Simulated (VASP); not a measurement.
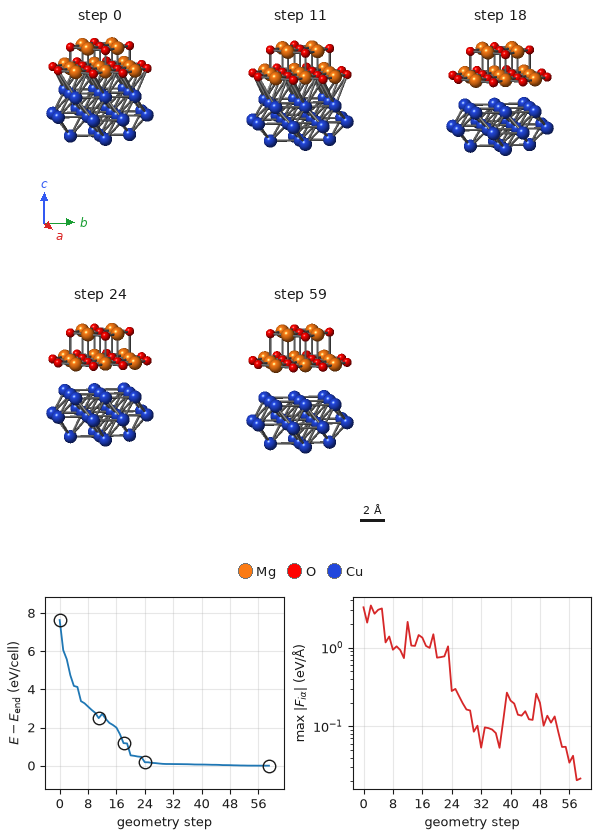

Frames of a relaxation of a slab of composition MgCu2O, marked on the history of the run. Style: ball-and-stick. Shown: the atoms within 5.0 Å of the atom that moves most (axes of the cell of the calculation, outlined in the plane, without the vacuum), slightly off an axis.

The run lets the atoms move in a fixed cell.

Computed with Kohn-Sham DFT of a periodic cell, PBE, VASP PAW PBE potentials, recommended in VASP 6.6.1.

Input file:
```
SYSTEM = MgCu2O
  PREC = Accurate
  ENCUT = 520
  EDIFF = 1E-7
  ISMEAR = 1
  SIGMA = 0.2
  LREAL = .FALSE.
  LASPH = .TRUE.
  NELM = 60
  ALGO = Fast
  ISIF = 2
  LWAVE = .FALSE.
  LCHARG = .FALSE.
  GGA = PE
  IBRION = 2
  NSW = 60
  EDIFFG = -0.01
  KPAR = 8
```

Run as
```bash
cat potpaw_PBE.64/Mg/POTCAR potpaw_PBE.64/O/POTCAR potpaw_PBE.64/Cu/POTCAR > POTCAR
mpirun -np 8 vasp_std > vasp.out
```

> Describe the path.

The relaxation stopped without meeting its thresholds, so the last structure isn't shown to be converged. The largest moves, 2.52 Å, are those of Cu atoms. By element the largest moves are Cu 2.52 Å, O 1.28 Å, Mg 1.28 Å. The cell doesn't change. Near-neighbour distances that change, for instance: Cu–Mg 2.200 → 3.443 Å, Cu–O 2.852 → 3.885 Å, Mg–O 1.815 → 2.446 Å, Mg–Mg 2.567 → 3.043 Å. The energy falls by 7.633 eV per cell of the calculation in 59 geometry steps. Largest force component: 3.3 eV/Å at the start, 0.022 eV/Å at the end. From step 0 to 11: Cu atoms move most (0.83 Å), energy −5.142 eV per cell of the calculation. From step 11 to 18: Cu atoms move most (0.73 Å), energy −1.309 eV per cell of the calculation. From step 18 to 24: Cu atoms move most (1.14 Å), energy −1.002 eV per cell of the calculation. From step 24 to 59: Cu atoms move most (0.67 Å), energy −0.180 eV per cell of the calculation.

```json
{"step": "0", "E − E(0), meV/atom": "0.00", "largest force component, eV/Å": "3.2507"}
{"step": "1", "E − E(0), meV/atom": "-78.85", "largest force component, eV/Å": "2.0768"}
{"step": "2", "E − E(0), meV/atom": "-102.89", "largest force component, eV/Å": "3.4295"}
{"step": "3", "E − E(0), meV/atom": "-144.53", "largest force component, eV/Å": "2.6935"}
{"step": "4", "E − E(0), meV/atom": "-172.63", "largest force component, eV/Å": "3.0250"}
{"step": "5", "E − E(0), meV/atom": "-175.35", "largest force component, eV/Å": "3.1467"}
{"step": "6", "E − E(0), meV/atom": "-212.54", "largest force component, eV/Å": "1.1634"}
{"step": "7", "E − E(0), meV/atom": "-218.12", "largest force component, eV/Å": "1.3834"}
{"step": "8", "E − E(0), meV/atom": "-226.85", "largest force component, eV/Å": "0.9394"}
{"step": "9", "E − E(0), meV/atom": "-235.40", "largest force component, eV/Å": "1.0377"}
{"step": "10", "E − E(0), meV/atom": "-243.03", "largest force component, eV/Å": "0.9308"}
{"step": "13", "E − E(0), meV/atom": "-259.24", "largest force component, eV/Å": "1.0610"}
{"step": "15", "E − E(0), meV/atom": "-274.98", "largest force component, eV/Å": "1.4448"}
{"step": "18", "E − E(0), meV/atom": "-322.55", "largest force component, eV/Å": "0.9906"}
{"step": "20", "E − E(0), meV/atom": "-354.63", "largest force component, eV/Å": "0.7448"}
{"step": "23", "E − E(0), meV/atom": "-358.63", "largest force component, eV/Å": "1.0370"}
{"step": "25", "E − E(0), meV/atom": "-372.85", "largest force component, eV/Å": "0.2985"}
{"step": "28", "E − E(0), meV/atom": "-375.97", "largest force component, eV/Å": "0.1634"}
{"step": "31", "E − E(0), meV/atom": "-377.30", "largest force component, eV/Å": "0.1016"}
{"step": "33", "E − E(0), meV/atom": "-377.49", "largest force component, eV/Å": "0.0968"}
{"step": "36", "E − E(0), meV/atom": "-377.85", "largest force component, eV/Å": "0.0818"}
{"step": "38", "E − E(0), meV/atom": "-378.53", "largest force component, eV/Å": "0.1176"}
{"step": "41", "E − E(0), meV/atom": "-378.79", "largest force component, eV/Å": "0.1943"}
{"step": "44", "E − E(0), meV/atom": "-379.36", "largest force component, eV/Å": "0.1552"}
{"step": "46", "E − E(0), meV/atom": "-380.15", "largest force component, eV/Å": "0.1205"}
{"step": "49", "E − E(0), meV/atom": "-380.71", "largest force component, eV/Å": "0.1016"}
{"step": "51", "E − E(0), meV/atom": "-381.17", "largest force component, eV/Å": "0.1112"}
{"step": "54", "E − E(0), meV/atom": "-381.54", "largest force component, eV/Å": "0.0546"}
{"step": "56", "E − E(0), meV/atom": "-381.61", "largest force component, eV/Å": "0.0344"}
{"step": "59", "E − E(0), meV/atom": "-381.65", "largest force component, eV/Å": "0.0216"}
```

The PBE relaxation behind this (20 atoms in its input) lasted 2.2 h of wall time on 8 MPI ranks of AMD EPYC 9R45 (Zen 5). The host was shared with other jobs, which can slow a run.
